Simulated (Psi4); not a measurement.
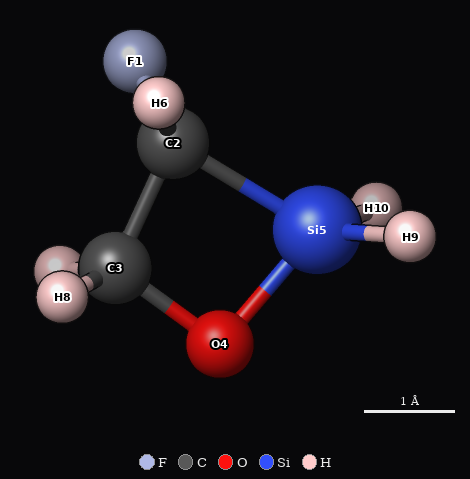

**Figure 1.** The structure as given in the input (ball-and-stick view, seen on its broad side; atoms are numbered from 1 in the order of the input). Bond lengths as drawn: C–C 1.54 Å, C–F 1.38 Å, C–H 1.09 Å, C–O 1.44 Å, C–Si 1.90 Å, H–Si 1.49 Å and O–Si 1.67 Å.

Single-point calculation of C2H5FOSi

C2H5FOSi, SMILES FC1CO[SiH2]1, computed with HF/aug-cc-pVTZ, RHF (Psi4 1.11).

The geometry comes from this level: PBE0-D4/def2-TZVP.

### Input file (job.in)
```
memory 1600 mb

molecule mol {
  0 1
  F     -3.44005744    -0.61945222    -1.53237891
  C     -1.65558906    -0.15703624     0.31539529
  C      0.54934338    -2.05942353     0.28969501
  O      2.70211939    -0.40893673    -0.02248774
  Si     0.96432724     2.19605073    -0.39079536
  H     -2.62766418    -0.04497548     2.13123312
  H      0.37284296    -3.35124031    -1.31430452
  H      0.75740223    -3.14658297     2.03334531
  H      1.55108720     4.21163261     1.47474227
  H      0.98303553     3.28302120    -2.97877529
  units bohr
  symmetry c1
}

set basis aug-cc-pVTZ
set puream true
set scf_type df

energy('hf')
```

Command:
```bash
psi4 -n 1 job.in job.out
```

### Output
```
Psi4 1.11 release

   => Loading Basis Set <=

    Name: AUG-CC-PVTZ
    Role: ORBITAL
    Keyword: BASIS

         ---------------------------------------------------------
                                   SCF
                              RHF Reference
                        1 Threads,   1525 MiB Core
         ---------------------------------------------------------

  ==> Geometry <==

    Molecular point group: c1
    Full point group: C1

    Geometry (in Bohr), charge = 0, multiplicity = 1:

       Center              X                  Y                   Z               Mass
    ------------   -----------------  -----------------  -----------------  -----------------
         F           -3.359775952517    -0.809552696163    -1.186894138174    18.998403162730
         C           -1.575307572517    -0.347136716163     0.660880061826    12.000000000000
         C            0.629624867483    -2.249524006163     0.635179781826    12.000000000000
         O            2.782400877483    -0.599037206163     0.322997031826    15.994914619570
         SI           1.044608727483     2.005950253837    -0.045310588174    27.976926534650
         H           -2.547382692517    -0.235075956163     2.476717891826     1.007825032230
         H            0.453124447483    -3.541340786163    -0.968819748174     1.007825032230
         H            0.837683717483    -3.336683446163     2.378830081826     1.007825032230
         H            1.631368687483     4.021532133837     1.820227041826     1.007825032230
         H            1.063317017483     3.092920723837    -2.633290518174     1.007825032230

  Running in c1 symmetry.

  Rotational constants: A =      0.22962  B =      0.12080  C =      0.08882 [cm^-1]
  Rotational constants: A =   6883.90130  B =   3621.63066  C =   2662.63020 [MHz]
  Nuclear repulsion =  240.117748389732100

  Charge       = 0
  Multiplicity = 1
  Electrons    = 48
  Nalpha       = 24
  Nbeta        = 24

  ==> Algorithm <==

  SCF Algorithm Type is DF.
  DIIS enabled.
  MOM disabled.
  Fractional occupation disabled.
  Guess Type is SAD.
  Energy threshold   = 1.00e-06
  Density threshold  = 1.00e-06
  Integral threshold = 1.00e-12

  ==> Primary Basis <==

  Basis Set: AUG-CC-PVTZ
    Blend: AUG-CC-PVTZ
    Number of shells: 117
    Number of basis functions: 349
    Number of Cartesian functions: 404
    Spherical Harmonics?: true
    Max angular momentum: 3

   => Loading Basis Set <=

    Name: (AUG-CC-PVTZ AUX)
    Role: JKFIT
    Keyword: DF_BASIS_SCF

  ==> Integral Setup <==

  DFHelper Memory: AOs need 0.741 GiB; user supplied 1.118 GiB.
  SCF_SUBTYPE=INCORE selected. In-core MEM_DF algorithm will be used.
  Using in-core AOs.

  ==> MemDFJK: Density-Fitted J/K Matrices <==

    J tasked:                   Yes
    K tasked:                   Yes
    wK tasked:                   No
    Memory [MiB]:              1144
    Algorithm:                 Core
    Schwarz Cutoff:           1E-12
    Mask sparsity (%):       1.1100
    Fitting Condition:        1E-10

   => Auxiliary Basis Set <=

  Basis Set: (AUG-CC-PVTZ AUX)
    Blend: AUG-CC-PVTZ-JKFIT
    Number of shells: 232
    Number of basis functions: 792
    Number of Cartesian functions: 979
    Spherical Harmonics?: true
    Max angular momentum: 4

  Minimum eigenvalue in the overlap matrix is 1.5375146887E-05.
  Reciprocal condition number of the overlap matrix is 1.0701020423E-06.
    Using symmetric orthogonalization.

  ==> Pre-Iterations <==

  SCF Guess: Superposition of Atomic Densities via on-the-fly atomic UHF (no occupation information).

   -------------------------
    Irrep   Nso     Nmo
   -------------------------
     A        349     349
   -------------------------
    Total     349     349
   -------------------------

  ==> Iterations <==

                           Total Energy        Delta E     RMS |[F,P]|

   @DF-RHF iter SAD:  -541.36842611767611   -5.41368e+02   0.00000e+00
   @DF-RHF iter   1:  -541.85556548424995   -4.87139e-01   1.43599e-03 DIIS/ADIIS
   @DF-RHF iter   2:  -541.95245761026831   -9.68921e-02   8.63188e-04 DIIS/ADIIS
   @DF-RHF iter   3:  -541.98345032765314   -3.09927e-02   1.56789e-04 DIIS/ADIIS
   @DF-RHF iter   4:  -541.98542057716190   -1.97025e-03   4.71266e-05 DIIS
   @DF-RHF iter   5:  -541.98558714093781   -1.66564e-04   1.04966e-05 DIIS
   @DF-RHF iter   6:  -541.98559829436397   -1.11534e-05   2.63810e-06 DIIS
   @DF-RHF iter   7:  -541.98559943588805   -1.14152e-06   8.82492e-07 DIIS
   @DF-RHF iter   8:  -541.98559953105462   -9.51666e-08   3.97702e-07 DIIS
  Energy and wave function converged.

  ==> Post-Iterations <==

    Orbital Energies [Eh]
    ---------------------

    Doubly Occupied:

       1A    -68.810885     2A    -26.288406     3A    -20.555395
       4A    -11.305224     5A    -11.297431     6A     -6.155679
       7A     -4.262059     8A     -4.261814     9A     -4.261672
      10A     -1.598058    11A     -1.363271    12A     -1.006878
      13A     -0.864533    14A     -0.743934    15A     -0.714135
      16A     -0.682705    17A     -0.654230    18A     -0.633491
      19A     -0.598324    20A     -0.574890    21A     -0.516519
      22A     -0.482779    23A     -0.445742    24A     -0.424792

    Virtual:

      25A      0.028265    26A      0.038718    27A      0.039512
      28A      0.045422    29A      0.056522    30A      0.063748
      31A      0.064633    32A      0.091706    33A      0.094782
      34A      0.095272    35A      0.107137    36A      0.121103
      37A      0.124933    38A      0.131888    39A      0.141165
      40A      0.147668    41A      0.153810    42A      0.165980
      43A      0.170581    44A      0.177549    45A      0.186383
      46A      0.195220    47A      0.224772    48A      0.230198
      49A      0.235894    50A      0.245144    51A      0.262525
      52A      0.265969    53A      0.276172    54A      0.279505
      55A      0.284189    56A      0.288976    57A      0.294126
      58A      0.306581    59A      0.310998    60A      0.312314
      61A      0.328846    62A      0.330501    63A      0.345740
      64A      0.356166    65A      0.364521    66A      0.365631
      67A      0.374136    68A      0.383968    69A      0.388633
      70A      0.400202    71A      0.409446    72A      0.424972
      73A      0.439818    74A      0.446110    75A      0.457578
      76A      0.460385    77A      0.473718    78A      0.480221
      79A      0.482223    80A      0.484987    81A      0.494818
      82A      0.516210    83A      0.529572    84A      0.538465
      85A      0.543401    86A      0.557643    87A      0.559778
      88A      0.567817    89A      0.579102    90A      0.606693
      91A      0.613563    92A      0.621819    93A      0.631116
      94A      0.638416    95A      0.646855    96A      0.656139
      97A      0.671074    98A      0.676289    99A      0.702085
     100A      0.708048   101A      0.718495   102A      0.737069
     103A      0.761410   104A      0.767500   105A      0.787216
     106A      0.798868   107A      0.814370   108A      0.822146
     109A      0.834724   110A      0.854625   111A      0.860723
     112A      0.889631   113A      0.895474   114A      0.921483
     115A      0.934527   116A      0.946266   117A      0.974837
     118A      0.980724   119A      0.987483   120A      1.000254
     121A      1.014662   122A      1.021266   123A      1.026909
     124A      1.048009   125A      1.061519   126A      1.072101
     127A      1.079951   128A      1.086465   129A      1.092778
     130A      1.099026   131A      1.114257   132A      1.121423
     133A      1.130868   134A      1.157170   135A      1.162571
     136A      1.187000   137A      1.191835   138A      1.198776
     139A      1.218279   140A      1.220103   141A      1.230430
     142A      1.239403   143A      1.247961   144A      1.269197
     145A      1.283692   146A      1.293614   147A      1.295820
     148A      1.312691   149A      1.320570   150A      1.334611
     151A      1.349391   152A      1.358496   153A      1.373660
     154A      1.376442   155A      1.393991   156A      1.405276
     157A      1.411395   158A      1.437510   159A      1.441300
     160A      1.459956   161A      1.479911   162A      1.490843
     163A      1.510634   164A      1.526048   165A      1.528669
     166A      1.548300   167A      1.559765   168A      1.600010
     169A      1.617213   170A      1.632844   171A      1.651907
     172A      1.663106   173A      1.679071   174A      1.700479
     175A      1.704744   176A      1.715676   177A      1.731636
     178A      1.743195   179A      1.760488   180A      1.792986
     181A      1.807210   182A      1.817581   183A      1.841095
     184A      1.860275   185A      1.889044   186A      1.910915
     187A      1.927778   188A      1.943820   189A      1.958850
     190A      1.984787   191A      1.995729   192A      2.023813
     193A      2.024784   194A      2.047589   195A      2.069273
     196A      2.094402   197A      2.102637   198A      2.129746
     199A      2.164069   200A      2.202801   201A      2.222742
     202A      2.237945   203A      2.256038   204A      2.269665
     205A      2.325830   206A      2.373517   207A      2.400774
     208A      2.437663   209A      2.497136   210A      2.524318
     211A      2.582235   212A      2.613130   213A      2.646867
     214A      2.710999   215A      2.726444   216A      2.846385
     217A      2.887420   218A      2.910759   219A      2.920778
     220A      2.963741   221A      2.980448   222A      2.990975
     223A      3.037170   224A      3.060787   225A      3.068227
     226A      3.116991   227A      3.127185   228A      3.140973
     229A      3.185203   230A      3.210431   231A      3.228902
     232A      3.263584   233A      3.276006   234A      3.355504
     235A      3.394394   236A      3.412706   237A      3.443296
     238A      3.487687   239A      3.534177   240A      3.569585
     241A      3.582988   242A      3.591763   243A      3.635459
     244A      3.651569   245A      3.675919   246A      3.692283
     247A      3.715951   248A      3.725203   249A      3.739262
     250A      3.772334   251A      3.813081   252A      3.878473
     253A      3.887321   254A      3.932320   255A      3.956195
     256A      3.971554   257A      3.988417   258A      4.006346
     259A      4.041005   260A      4.056725   261A      4.086558
     262A      4.098009   263A      4.107364   264A      4.134265
     265A      4.171920   266A      4.191232   267A      4.196729
     268A      4.229203   269A      4.246143   270A      4.263700
     271A      4.297633   272A      4.310918   273A      4.325448
     274A      4.338748   275A      4.373116   276A      4.378171
     277A      4.407624   278A      4.441630   279A      4.474081
     280A      4.498557   281A      4.585407   282A      4.592216
     283A      4.610155   284A      4.637496   285A      4.666216
     286A      4.676028   287A      4.733693   288A      4.760497
     289A      4.773404   290A      4.792245   291A      4.819930
     292A      4.856665   293A      4.858045   294A      4.926189
     295A      4.961631   296A      5.042663   297A      5.069207
     298A      5.103597   299A      5.139448   300A      5.231693
     301A      5.242077   302A      5.283054   303A      5.322086
     304A      5.337912   305A      5.389172   306A      5.432599
     307A      5.456825   308A      5.533920   309A      5.563981
     310A      5.632556   311A      5.723149   312A      5.818794
     313A      5.838317   314A      5.932952   315A      6.072231
     316A      6.169748   317A      6.288629   318A      6.400858
     319A      6.732605   320A      6.877632   321A      6.925289
     322A      7.005226   323A      7.010577   324A      7.119433
     325A      7.158926   326A      7.228184   327A      7.323145
     328A      7.463013   329A      7.512625   330A      7.764498
     331A      7.841205   332A      7.944781   333A      8.824712
     334A      9.003661   335A      9.032878   336A      9.277748
     337A      9.300112   338A      9.425140   339A      9.452713
     340A      9.481416   341A      9.516582   342A      9.531078
     343A      9.773890   344A      9.890427   345A      9.932039
     346A     14.261895   347A     15.322391   348A     16.646744
     349A     18.364877

    Final Occupation by Irrep:
              A
    DOCC [    24 ]
    NA   [    24 ]
    NB   [    24 ]

  @DF-RHF Final Energy:  -541.98559953105462

   => Energetics <=

    Nuclear Repulsion Energy =            240.1177483897320997
    One-Electron Energy =               -1227.2008918960220853
    Two-Electron Energy =                 445.0975439752353964
    Total Energy =                       -541.9855995310545040

Computation Completed

Properties will be evaluated at   0.000000,   0.000000,   0.000000 [a0]

Properties computed using the SCF density matrix

 Multipole Moments:

 ------------------------------------------------------------------------------------
     Multipole            Electronic (a.u.)      Nuclear  (a.u.)        Total (a.u.)
 ------------------------------------------------------------------------------------

 L = 1.  Multiply by 2.5417464519 to convert [e a0] to [Debye]
 Dipole X            :         -2.5004604            2.4097606           -0.0906998
 Dipole Y            :         -0.2089830            0.4264200            0.2174370
 Dipole Z            :         -1.6225379            2.1176046            0.4950667
 Magnitude           :                                                    0.5482666

 ------------------------------------------------------------------------------------

	total time  =         18 seconds =       0.30 minutes

    Psi4 run time: 0:00:18.47
```

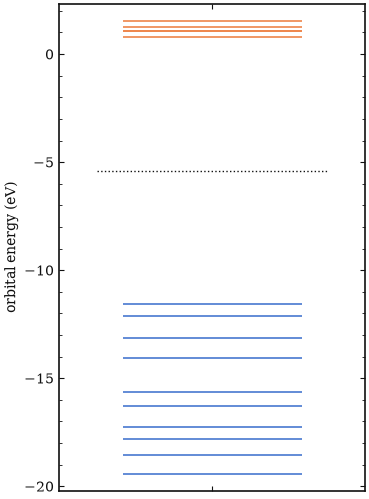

**Figure 2.** Orbital energies near the frontier; the dotted line parts filled from empty levels, and levels within 0.02 eV of each other stand side by side. Highest filled −11.56 eV, lowest empty 0.77 eV, 12.33 eV apart.

### Key numbers

| quantity | value |
| --- | --- |
| outcome | converged |
| total energy | −541.985600 hartree |
| basis functions | 349 |
| HOMO | −11.56 eV |
| LUMO | 0.77 eV |
| dipole moment | 1.39 D |
| hardware | 1 thread of Intel Xeon @ 2.50GHz (Skylake/Cascade Lake), 189 GiB of memory available, shared host |
| wall time | 21 s |
| peak memory | 1.2 GiB |
